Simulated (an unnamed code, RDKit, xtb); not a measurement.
**Isomers of C4H4FNO, a sample narrowed down**

A sample of isomers of C4H4FNO is drawn. Aim: find which of them has the lowest free energy at 298.15 K, then its properties. The sample is small against all isomers, and the most stable one of this formula need not be in it.

Plan: many cheap relaxations first (GFN2-xTB), then density-functional screening, relaxation at PBE0-D3(BJ)/def2-SVP, vibrations (at GFN2-xTB) and a final energy. The numbers are computed, not measured.

**1. Possible bonding patterns**

Isomers were taken from a list of plausible structures; this is a sample, not all of them. That gives 5 candidates.

```tsv
label	SMILES	spin
c051	Oc1c[nH]c(F)c1	singlet
c316	On1ccc(F)c1	singlet
c463	On1cccc1F	singlet
c844	Oc1cc[nH]c1F	singlet
c920	Oc1c[nH]cc1F	singlet
```

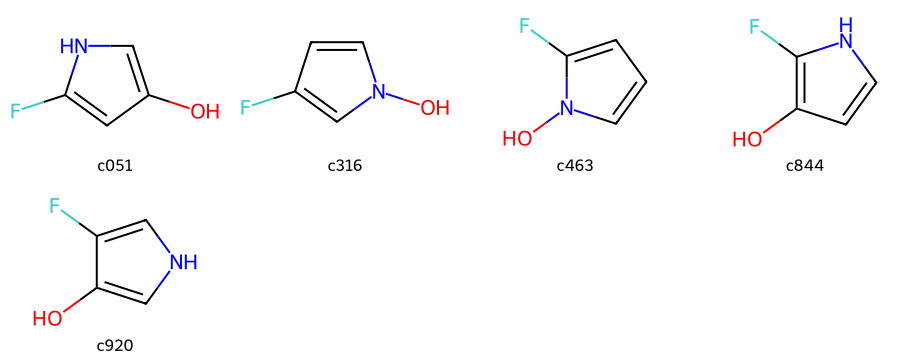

Structural formulas of the candidates.

Candidates are built by distance geometry, with a force field where one applies, in up to four conformers (letters a to d).

**2. Search with GFN2-xTB**

All 5 starts are relaxed the same way. One of them, c463a (taken from a list of positional isomers, embedded by distance geometry and MMFF94), in full:

Input file start.xyz:

```xyz
11
c463a
C     -0.012440    -1.120317     2.000796
C      0.738757    -1.271075     3.187918
C      1.269598     0.012347     3.498498
C      0.833436     0.935312     2.539799
F      1.109727     2.201125     2.461576
N      0.082268     0.201597     1.647901
O     -0.530227     0.700632     0.471920
H     -0.296241     1.651417     0.577368
H     -0.557922    -1.791933     1.434004
H      0.867581    -2.162284     3.730124
H      1.885797     0.284104     4.371229
```

Launch:

```sh
$ xtb start.xyz --gfn 2 --opt
```

Standard output, shortened:

```text
* xtb version 6.7.1
[...]
          :  # basis functions                  32          :
[...]
          :  # electrons                        38          :
[...]
          :  Hamiltonian                  GFN2-xTB          :
[...]
          :  net charge                          0          :
          :  unpaired electrons                  0          :
[...]
   *** convergence criteria satisfied after 12 iterations ***
[...]
   *** GEOMETRY OPTIMIZATION CONVERGED AFTER 8 ITERATIONS ***
[...]
   *** convergence criteria satisfied after 3 iterations ***
[...]
         ::                     SUMMARY                     ::
         :::::::::::::::::::::::::::::::::::::::::::::::::::::
         :: total energy             -22.262964757776 Eh    ::
         :: gradient norm              0.000615261366 Eh/a0 ::
         :: HOMO-LUMO gap              5.111420395466 eV    ::
         ::.................................................::
         :: SCC energy               -22.504556406979 Eh    ::
         :: -> isotropic ES            0.026238090506 Eh    ::
         :: -> anisotropic ES          0.003527886105 Eh    ::
         :: -> anisotropic XC          0.002412238324 Eh    ::
         :: -> dispersion             -0.006965890404 Eh    ::
         :: repulsion energy           0.241591649203 Eh    ::
         :: add. restraining           0.000000000000 Eh    ::
         :: total charge              -0.000000000000 e     ::
         :::::::::::::::::::::::::::::::::::::::::::::::::::::
[...]
        19        2.0000           -0.3865668             -10.5190 (HOMO)
        20                         -0.1987256              -5.4076 (LUMO)
[...]
     #   Z          covCN         q      C6AA      α(0)
     1   6 C        3.043    -0.039    28.919     8.820
     2   6 C        3.097    -0.071    29.642     8.923
     3   6 C        3.038    -0.092    30.277     9.025
     4   6 C        2.943     0.160    24.538     8.124
     5   9 F        0.785    -0.232    11.569     4.018
     6   7 N        2.878     0.119    19.202     6.508
     7   8 O        1.720    -0.344    19.775     6.004
     8   1 H        0.804     0.331     0.634     1.251
     9   1 H        0.927     0.063     2.167     2.302
    10   1 H        0.926     0.049     2.331     2.387
    11   1 H        0.927     0.056     2.252     2.347
[...]
     #   Z sym  total        # sym  WBO       # sym  WBO       # sym  WBO
 ---------------------------------------------------------------------------
     1   6 C    3.923 --     2 C    1.536     6 N    1.210     9 H    0.968
                             4 C    0.117
     2   6 C    3.975 --     1 C    1.536     3 C    1.332    10 H    0.973
     3   6 C    3.965 --     4 C    1.477     2 C    1.332    11 H    0.971
     4   6 C    3.828 --     3 C    1.477     6 N    1.203     5 F    0.944
                             1 C    0.117
     5   9 F    1.078 --     4 C    0.944
     6   7 N    3.617 --     1 C    1.210     4 C    1.203     7 O    0.994
     7   8 O    1.989 --     6 N    0.994     8 H    0.875
     8   1 H    0.890 --     7 O    0.875
     9   1 H    0.996 --     1 C    0.968
    10   1 H    0.998 --     2 C    0.973
    11   1 H    0.997 --     3 C    0.971
[...]
molecular dipole:
                 x           y           z       tot (Debye)
 q only:       -0.140      -0.217      -0.114
   full:       -0.103      -0.010      -0.129       0.421
molecular quadrupole (traceless):
[...]
          | TOTAL ENERGY              -22.262964757776 Eh   |
          | GRADIENT NORM               0.000615261366 Eh/α |
          | HOMO-LUMO GAP               5.111420395466 eV   |
           -------------------------------------------------
[...]
```

**3. The minima found**

5 of the 5 relaxations converged. 5 distinct structures remain:

```tsv
label	start	SMILES after	spin	energy (kcal/mol)
c051a	drawn	Oc1c[nH]c(F)c1	singlet	0.0
c844a	drawn	Oc1cc[nH]c1F	singlet	2.3
c920a	drawn	Oc1c[nH]cc1F	singlet	3.4
c316a	drawn	On1ccc(F)c1	singlet	30.7
c463a	drawn	On1cccc1F	singlet	31.1
```

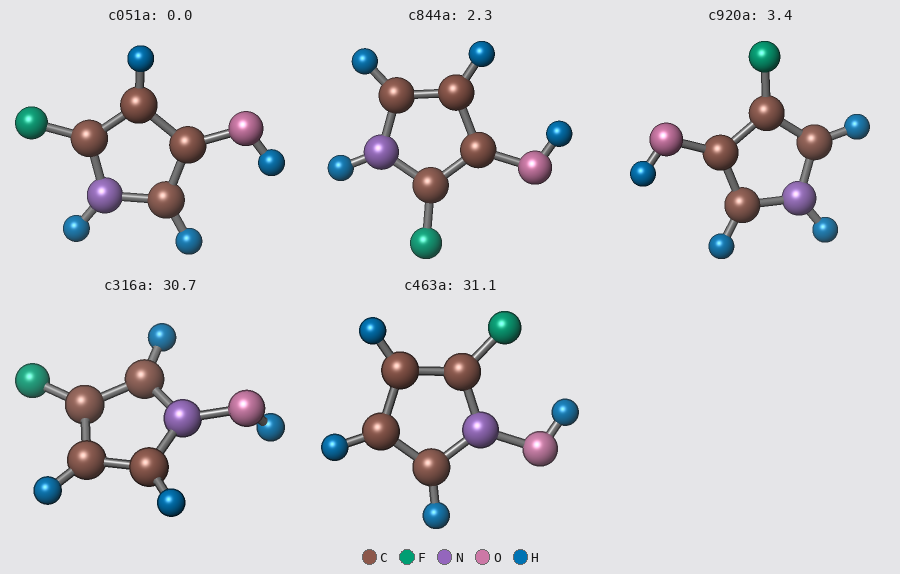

The 5 lowest minima that did not fall apart, with their GFN2-xTB energies in kcal/mol.

**4. Single points on the low minima**

A choice of the minima (the low ones first, few conformers of a pattern, up to a cap) and the lowest that fell apart get a single point at r2SCAN-D4/def2-SVP on the tight-binding geometry, and one at HF/STO-3G for comparison. Some singlets are also tried as triplets at the same geometry (label ending in t). The first, c051a:

Input file input.yaml:

```yaml
crystal:
  periodic: [false, false, false]
  atoms:
    - symbol: C
      position_ang: [-0.312776, 0.338122, 2.125184]
    - symbol: C
      position_ang: [0.124322, -0.956011, 2.015643]
    - symbol: C
      position_ang: [1.745422, 0.229929, 2.922780]
    - symbol: C
      position_ang: [0.724270, 1.107692, 2.707607]
    - symbol: F
      position_ang: [2.957555, 0.430532, 3.450785]
    - symbol: N
      position_ang: [1.403185, -1.010626, 2.514866]
    - symbol: O
      position_ang: [-1.516521, 0.851715, 1.757532]
    - symbol: H
      position_ang: [-2.063414, 0.149349, 1.390022]
    - symbol: H
      position_ang: [-0.364101, -1.827617, 1.630473]
    - symbol: H
      position_ang: [1.987372, -1.827341, 2.566998]
    - symbol: H
      position_ang: [0.699824, 2.152999, 2.926564]
basis:
  gaussian:
    orbitals: def2-SVP
hamiltonian:
  xc: {name: r2SCAN}
  dispersion: d4
scf:
  lower_state_search: "off"
output: {orbitals: {seedname: orbitals}}
```

Launch:

```sh
$ dft run input.yaml --threads 2 --pin off --max-ram 5220MiB --events-out events.jsonl --progress --plain --runs-dir runs
```

Standard output, shortened:

```text
Warning: RAYON_NUM_THREADS=2 ignored (pool sized by the plan → 2); use --threads N
Functional definition: r2SCAN
  name "r2SCAN"
[...]
1327 factors; their error is unknown
[...]
mean field -10452.80827103 eV, -384.1336187923 hartree, gradient 3.9e-6 eV, S^2 0.000000; 0 other end points of the search recorded, 0 dependent functions left out
reference -10452.80827928 eV, -384.1336190957 hartree; 26, 26 occupied and 92, 92 virtual orbitals, 1327 factors
Total energy: -10452.87065417 eV, -384.1359113304 hartree
Checks for a lower state left out: stability, starts, cluster_reference, orbital_swaps, neighbouring_geometries, increment
```

It took 3.9 s on 2 threads of Intel Xeon at 2.50GHz (Skylake/Cascade Lake), shared host; peak memory 0.15 GiB.

Relative energies in kcal/mol, each column from its lowest structure that stays in one piece:

```tsv
label	SMILES	spin	GFN2-xTB	HF/STO-3G	r2SCAN-D4/def2-SVP
c051a	Oc1c[nH]c(F)c1	singlet	0.0	0.0	0.0
c844a	Oc1cc[nH]c1F	singlet	2.3	2.3	3.5
c920a	Oc1c[nH]cc1F	singlet	3.4	4.0	4.0
c316a	On1ccc(F)c1	singlet	30.7	25.0	38.3
c463a	On1cccc1F	singlet	31.1	26.2	40.6
c051at	Oc1c[nH]c(F)c1	triplet	–	–	99.2
c844at	Oc1cc[nH]c1F	triplet	–	–	99.8
c920at	Oc1c[nH]cc1F	triplet	–	–	102.9
```

**5. Relaxing the best candidates**

3 candidates are relaxed at PBE0-D3(BJ)/def2-SVP (chosen among the lowest in one piece). The first, c051a:

Input file input.yaml:

```yaml
crystal:
  periodic: [false, false, false]
  atoms:
    - {symbol: C, position_ang: [-0.312776, 0.338122, 2.125184]}
    - {symbol: C, position_ang: [0.124322, -0.956011, 2.015643]}
    - {symbol: C, position_ang: [1.745422, 0.229929, 2.922780]}
    - {symbol: C, position_ang: [0.724270, 1.107692, 2.707607]}
    - {symbol: F, position_ang: [2.957555, 0.430532, 3.450785]}
    - {symbol: N, position_ang: [1.403185, -1.010626, 2.514866]}
    - {symbol: O, position_ang: [-1.516521, 0.851715, 1.757532]}
    - {symbol: H, position_ang: [-2.063414, 0.149349, 1.390022]}
    - {symbol: H, position_ang: [-0.364101, -1.827617, 1.630473]}
    - {symbol: H, position_ang: [1.987372, -1.827341, 2.566998]}
    - {symbol: H, position_ang: [0.699824, 2.152999, 2.926564]}
basis:
  gaussian:
    orbitals: def2-SVP
relax:
  f_tol: 0.006
hamiltonian:
  xc: {name: PBE0}
  dispersion: d3bj
scf:
  lower_state_search: "off"
```

Launch:

```sh
$ dft run input.yaml --threads 2 --pin off --max-ram 5220MiB --events-out events.jsonl --progress --plain --runs-dir runs
```

Standard output, shortened:

```text
Warning: RAYON_NUM_THREADS=2 ignored (pool sized by the plan → 2); use --threads N
[...]
Functional definition: PBE0
  name "PBE0"
[...]
1334 factors; integrals over basis functions are off by at most 3.2e-4 eV
[...]
mean field -10447.08584943 eV, -383.9233236774 hartree, gradient 2.7e-6 eV, S^2 0.000000; 0 other end points of the search recorded, 0 dependent functions left out
[...]
reference -10447.08587046 eV, -383.9233244504 hartree; 26, 26 occupied and 92, 92 virtual orbitals, 1334 factors
relax step   1: F+E_penalty+E_count = -10447.29132461 eV  Δ(F+E_penalty+E_count) = +0.000e0 eV  max|allowed force component| = 1.092e0 eV/Å  Δτ_max = 0.0000 Å  (16 SCF iters, accepted)
[...]
relax step   5: F+E_penalty+E_count = -10447.32537274 eV  Δ(F+E_penalty+E_count) = -2.013e-5 eV  max|allowed force component| = 6.350e-3 eV/Å  Δτ_max = 0.0026 Å  (13 SCF iters, accepted)
[...]
Atom 2 at     1.749993     0.230412     2.924459 Å, force    -0.000455     0.000170     0.000122 eV/Å
Atom 3 at     0.721426     1.112068     2.707649 Å, force     0.001799     0.000283     0.000279 eV/Å
Atom 4 at     2.945773     0.431511     3.445152 Å, force     0.000617    -0.000152     0.000161 eV/Å
Atom 5 at     1.406699    -1.010559     2.515838 Å, force    -0.000339     0.000194    -0.000524 eV/Å
Atom 6 at    -1.508820     0.860877     1.763489 Å, force    -0.000407    -0.001201    -0.000026 eV/Å
Atom 7 at    -2.061393     0.166251     1.392378 Å, force     0.000452     0.000517    -0.000083 eV/Å
Atom 8 at    -0.371355    -1.862197     1.620376 Å, force    -0.000583     0.000241    -0.000326 eV/Å
Atom 9 at     2.003001    -1.822945     2.574636 Å, force     0.000376     0.000196     0.000618 eV/Å
Atom 10 at     0.703392     2.173849     2.933297 Å, force    -0.000441    -0.000011    -0.000323 eV/Å
Dipole moment:    -0.060606    -0.608844    -0.157322 e Å
Checks for a lower state left out: stability, starts, cluster_reference, orbital_swaps, neighbouring_geometries, increment
```

It took 38 s on 2 threads of Intel Xeon at 2.50GHz (Skylake/Cascade Lake), shared host; peak memory 0.26 GiB.

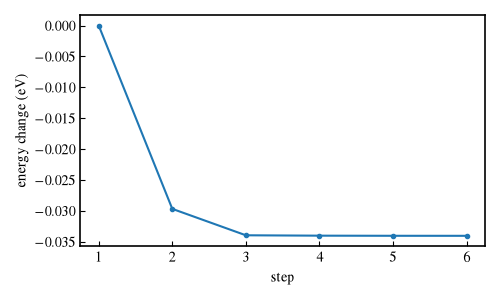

Energy along the run, all evaluated steps.

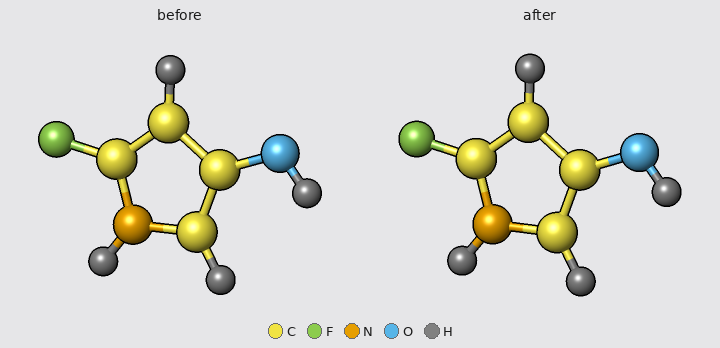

Before and after, at one scale.

After the run. Bond lengths: C1–C2 1.380 Å, C1–C4 1.427 Å, C3–C4 1.372 Å, C3–F5 1.320 Å, C2–N6 1.387 Å, C3–N6 1.351 Å, C1–O7 1.350 Å, O7–H8 0.962 Å, C2–H9 1.086 Å, N6–H10 1.009 Å, C4–H11 1.086 Å. Some angles: C1–C2–N6 106.8°, C2–C1–C4 108.7°, C2–C1–O7 128.8°, C4–C1–O7 122.5°, C1–C4–C3 105.1°, C4–C3–F5 130.1°, C4–C3–N6 110.6°, F5–C3–N6 119.3°, C2–N6–C3 108.8°, C1–C2–H9 131.5°.

(Part 1 of 2 ends here.)
